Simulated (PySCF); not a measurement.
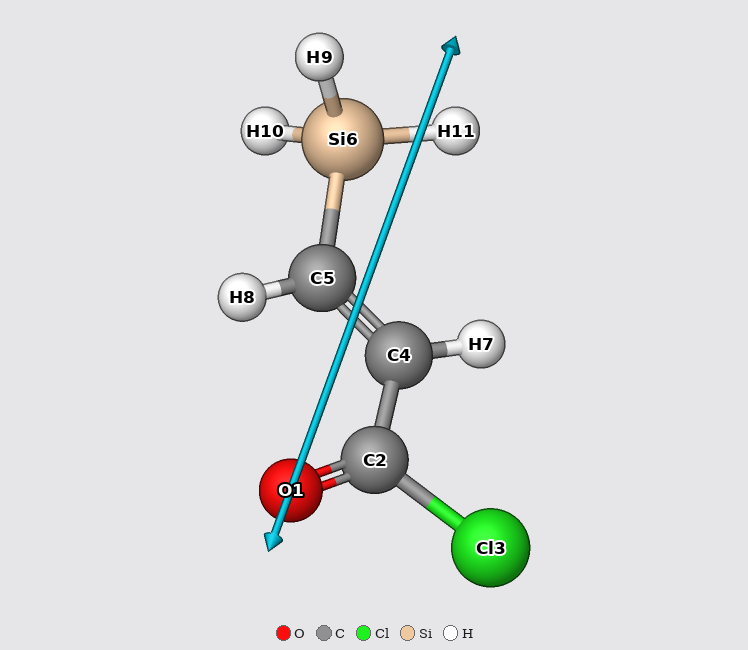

The double arrow shows the direction of the transition dipole to excited singlet state 4 (its length means nothing). The geometry was computed by an optimisation with GFN2-xTB. No frequency run is at hand to confirm it as a minimum. Properties computed with TDDFT PBE0/def2-SVPD, vertical, gas phase, core orbitals frozen in the response (PySCF 2.14.0).

Question. How is the transition polarised?

Answer. Nearly parallel to the C2–C4 bond.

Question. Give its energy, strength and character.

Answer. 5.78 eV (214 nm), oscillator strength 0.047, mainly HOMO−3 → LUMO (weight 0.80); transition dipole 1.47 D.

The geometry is semi-empirical. Around Si such bond lengths and angles can be off by a tenth of an ångström or more and by several degrees, and values that hang on the shape move with them.

Cost: the TDDFT PBE0/def2-SVPD run behind this (11 atoms in its input) took 44 s on one thread (processor not recorded).
